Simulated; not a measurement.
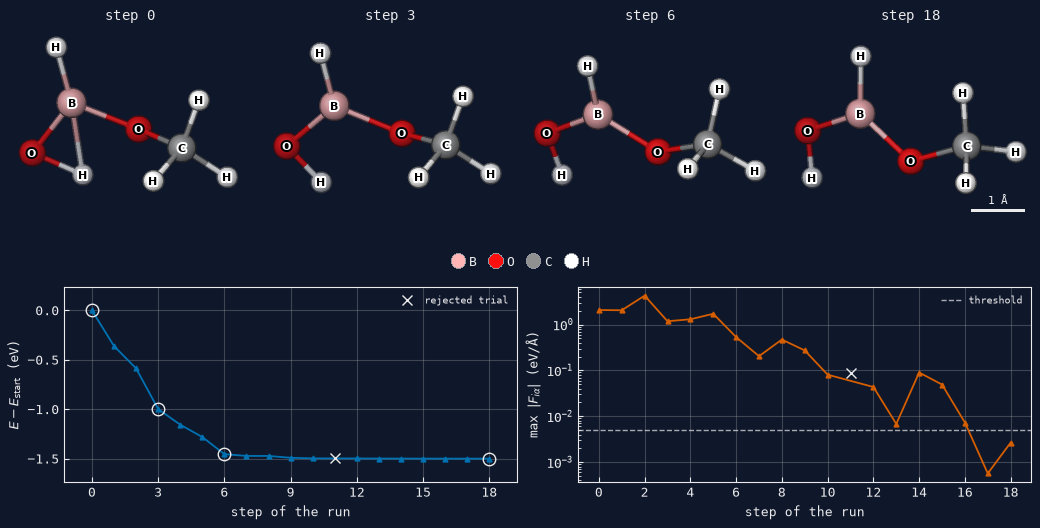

Frames of a relaxation of CH5BO2 (started from a transition state, displaced along its imaginary mode), marked on the history of the run. A ball-and-stick model, seen at a tilt.

All numbers below come from an electronic-structure code, RKS PBE0-D4/def2-TZVP. Settings: force threshold 0.005 eV/Å; at most 200 steps.

### What happens along the run?

The largest move after the best rigid fit is that of an H atom, 1.13 Å. Largest moves by element: H 1.13 Å, O 0.75 Å, B 0.27 Å, C 0.20 Å. Near-neighbour distances that change, for instance: H–O 1.465 → 2.404 Å, B–H 1.533 → 1.935 Å, H–O 1.053 → 0.962 Å, B–O 1.389 → 1.356 Å. Bond angles that change, for instance: B–O–H 78.7° → 112.1°, O–B–O 102.2° → 119.6°, O–B–H 131.9° → 118.6°. Among other motions, groups turn about C–O by about 70°, B–O by about 65°. After 17 accepted moves (18 points after the start) the energy has fallen by 1.498 eV. Largest force component: 2.1 eV/Å at the start, 0.0027 eV/Å at the end. The line search rejected the trial step at point 11 of the run, counted from 0. The run took 54 s on 2 threads of Intel Xeon Platinum 8175M @ 2.50GHz, on a shared host. From step 0 to 3: an H atom moves most (0.52 Å), energy −0.998 eV. From step 3 to 6: an H atom moves most (0.55 Å), energy −0.455 eV. From step 6 to 18: an H atom moves most (0.46 Å), energy −0.045 eV.
